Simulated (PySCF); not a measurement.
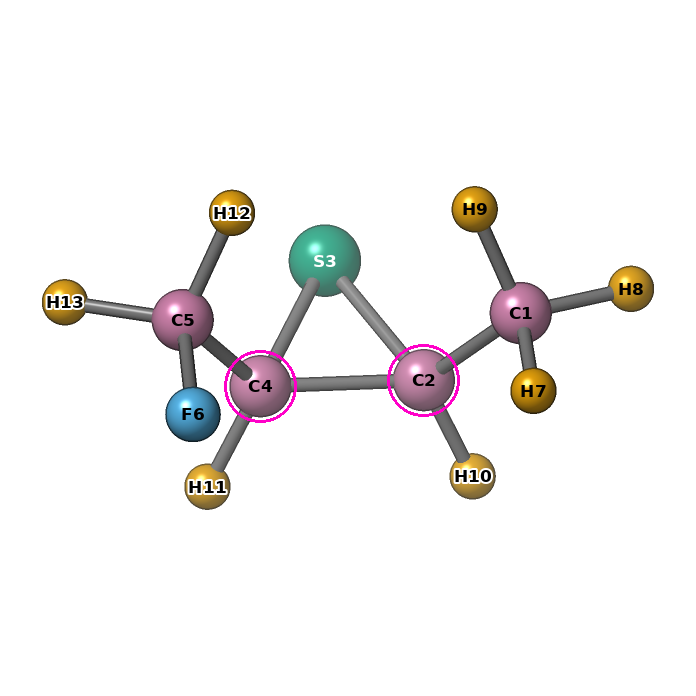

Depth is shown by fading: the farther an atom, the more it takes the colour of the background. Circles mark the stereogenic atoms. Computed geometry: PBE0-D3(BJ)/def2-SVP optimisation. No frequency run is at hand to confirm it as a minimum.

Q: Assign CIP descriptors.

A: C2: S (priorities S3 > C4 > C1 > H10); C4: R (priorities S3 > C2 > C5 > H11).

Q: Give a SMILES with the stereochemistry.

A: C[C@@H]1S[C@@H]1CF

Timing: the PBE0-D3(BJ)/def2-SVP geometry optimisation behind this (13 atoms in its input) took 27 s of wall time on one thread (processor not recorded).
